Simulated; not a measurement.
## CH2FSi: a changed input and its effect

System: CH2FSi, charge −1.
Method of run A: RKS r2SCAN-D4/def2-TZVPPD.

The geometry comes from this level: PBE0-D4/def2-TZVPD. Text and figures count atoms from 1; the logs count them from 0 in places.

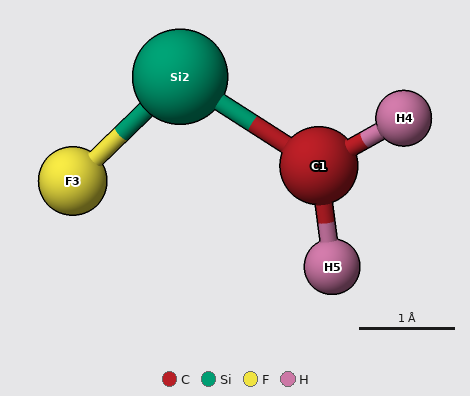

Figure 1. The structure as given in the input (ball-and-stick view, seen at a tilt; atoms are numbered from 1 in the order of the input).

Input file, run A:
```yaml
crystal:
  periodic: [false, false, false]
  atoms:
    - {symbol: C, position_ang: [-0.335943, 0.450475, -0.281672]}
    - {symbol: Si, position_ang: [0.417416, -0.220102, 1.145068]}
    - {symbol: F, position_ang: [1.130621, -1.653868, 0.621680]}
    - {symbol: H, position_ang: [-0.873834, 1.397495, -0.196557]}
    - {symbol: H, position_ang: [-0.338250, 0.026000, -1.288520]}
basis:
  gaussian: {orbitals: "def2-TZVPPD.json"}
total_charge: -1
hamiltonian: {xc: r2scan, dispersion: d4}
```

Command:
```bash
dft run in.yaml --threads 2 --pin off --events-out ev --progress --plain --max-ram 4352MiB
```

Hardware: 2 threads of Arm Neoverse V2, 23 GiB of memory available, shared host.

Output (run A):
```
Functional definition: r2SCAN
  parameter k0 = 0.174
  parameter k1 = 0.065
  parameter a1 = 4.9479
  exchange = r2scan_x(k0 = k0, k1 = k1, a1 = a1)
  correlation = r2scan_c
794 factors; their error is unknown
mean field evaluation 1: about -11654.8235 eV, gradient 6.4e1 eV
mean field evaluation 2: about -11614.8573 eV, gradient 1.3e2 eV
mean field evaluation 4: about -11663.4950 eV, gradient 1.8e1 eV
mean field evaluation 8: about -11664.4767 eV, gradient 2.7e-2 eV
mean field evaluation 16: about -11664.4607 eV, gradient 4.0e-5 eV
mean field -11664.46068399 eV, -428.6610236813 hartree, gradient 4.1e-5 eV, S^2 0.000000; 0 other end points of the search recorded, 0 dependent functions left out
reference -11664.46069833 eV, -428.6610242083 hartree; 16, 16 occupied and 143, 143 virtual orbitals, 794 factors
Total energy: -11664.48192629 eV, -428.6618043213 hartree
```

For run B the input was changed thus:
```diff
-    - {symbol: C, position_ang: [-0.335943, 0.450475, -0.281672]}
-    - {symbol: Si, position_ang: [0.417416, -0.220102, 1.145068]}
-    - {symbol: F, position_ang: [1.130621, -1.653868, 0.621680]}
-    - {symbol: H, position_ang: [-0.873834, 1.397495, -0.196557]}
-    - {symbol: H, position_ang: [-0.338250, 0.026000, -1.288520]}
+    - {symbol: C, position_ang: [-0.336404, 0.451076, -0.280114]}
+    - {symbol: Si, position_ang: [0.418406, -0.223065, 1.144161]}
+    - {symbol: F, position_ang: [1.130766, -1.655618, 0.616197]}
+    - {symbol: H, position_ang: [-0.872818, 1.398717, -0.192213]}
+    - {symbol: H, position_ang: [-0.339950, 0.028888, -1.288031]}
```

What does this change do to the results?

The energy is the same within 0.01 kcal/mol.

Output (run B):
```
Functional definition: r2SCAN
  parameter k0 = 0.174
  parameter k1 = 0.065
  parameter a1 = 4.9479
  exchange = r2scan_x(k0 = k0, k1 = k1, a1 = a1)
  correlation = r2scan_c
794 factors; their error is unknown
mean field evaluation 1: about -11654.8246 eV, gradient 6.4e1 eV
mean field evaluation 2: about -11614.8631 eV, gradient 1.3e2 eV
mean field evaluation 4: about -11663.4948 eV, gradient 1.8e1 eV
mean field evaluation 8: about -11664.4767 eV, gradient 2.7e-2 eV
mean field evaluation 16: about -11664.4607 eV, gradient 4.0e-5 eV
mean field -11664.46068104 eV, -428.6610235728 hartree, gradient 4.1e-5 eV, S^2 0.000000; 0 other end points of the search recorded, 0 dependent functions left out
reference -11664.46069538 eV, -428.6610240998 hartree; 16, 16 occupied and 143, 143 virtual orbitals, 794 factors
Total energy: -11664.48192360 eV, -428.6618042223 hartree
```

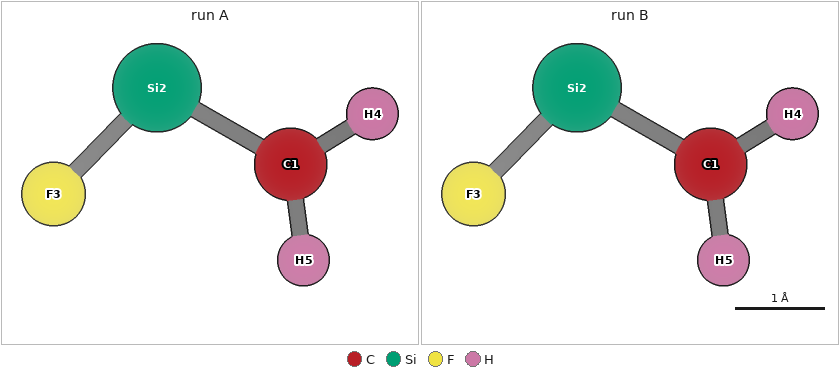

Figure 2. The two input geometries at one scale (ball-and-stick view, seen on its broad side). The atoms keep their places after the best rigid fit (all moves are under 0.005 Å).

The two runs side by side:

| quantity | run A | run B |
| --- | --- | --- |
| outcome | converged | converged |
| total energy (hartree) | −428.661804 | −428.661804 |
| basis functions | 159 | 159 |
| wall time (shared host) | 2.5 s | 2.5 s |
